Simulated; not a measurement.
Two G0W0 runs on AlGaAs2 (zincblende [001] superlattice).

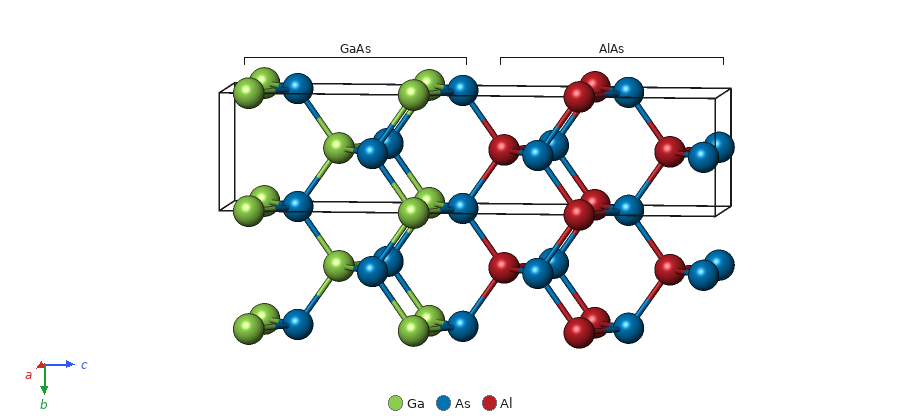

The structure (gallium green, arsenic blue, aluminium red). 1×2×1 cells are drawn. Some periodic images of atoms are drawn too.

The cell holds 12 atoms: 3 Ga, 6 As and 3 Al. Its edges and angles: a = 4.012 Å, b = 4.012 Å, c = 16.964 Å, α = 90.0°, β = 90.0°, γ = 90.0°. It derives from GaAs. Regions: GaAs, 6 atoms (3 Ga and 3 As); AlAs, 6 atoms (3 Al and 3 As). The structure's axis is c.

```xyz
12
Lattice="4.0119 0.0000 0.0000 0.0000 4.0119 0.0000 0.0000 0.0000 16.9638" Properties=species:S:1:pos:R:3 pbc="T T T"
Ga    0.0000    0.0000    0.7108
As    2.0059    0.0000    2.1207
Ga    2.0059    2.0060    3.5297
As    0.0000    2.0060    4.9388
Ga    0.0000    0.0000    6.3486
As    2.0059    0.0000    7.7631
Al    2.0059    2.0060    9.1763
As    0.0000    2.0060   10.5936
Al    0.0000    0.0000   12.0116
As    2.0059    0.0000   13.4295
Al    2.0059    2.0060   14.8468
As    0.0000    2.0060   16.2600
```

The structure was relaxed with PBEsol. The runs that relaxed it are not among those shown. PAW set soft_2, made with PBE.

The first (start PBEsol, 4×4×2 mesh, 814 empty bands, screening to 120 eV; 1 × NVIDIA H100 80GB HBM3 (shared by 6 runs) with 3 threads of AMD EPYC 7R13 (Zen 3), shared host) gave, on its mesh: starting gap 1.06 eV, G0W0 gap 1.80 eV, RPA ε∞ (mean) 16.38, 2.4 min.

**Question.** The second changes empty bands from 814 to 206 and screening cutoff (eV) from 120.0 to 48. What does it give?

It gave: starting gap 1.06 eV, G0W0 gap 1.52 eV, RPA ε∞ (mean) 16.75, 35 s. The G0W0 gap moves by −0.28 eV, +0.00 eV from the start and −0.28 eV from the correction.

Limits: not at the basis limit; no spin-orbit coupling; coarse k mesh.

[Paths, hosts, dates, memory and timing lines, banners, echoed tables and standing remarks are left out of the program output.]

[Logs are printed without paths, hosts, clocks, repeated set-up lines and the standing remarks that a program may print on its own settings, such as how far it seeks lower states.]

[Runs of the session that timed out or met a known fault of the program may be left out.]

[Cells called generated may have been cut or substituted from an entry of the Crystallography Open Database or the Materials Project.]

[Hosts, paths, dates, database ids (printed as entryN), source tags and the programs' standing remarks are cut or masked in the printed files.]
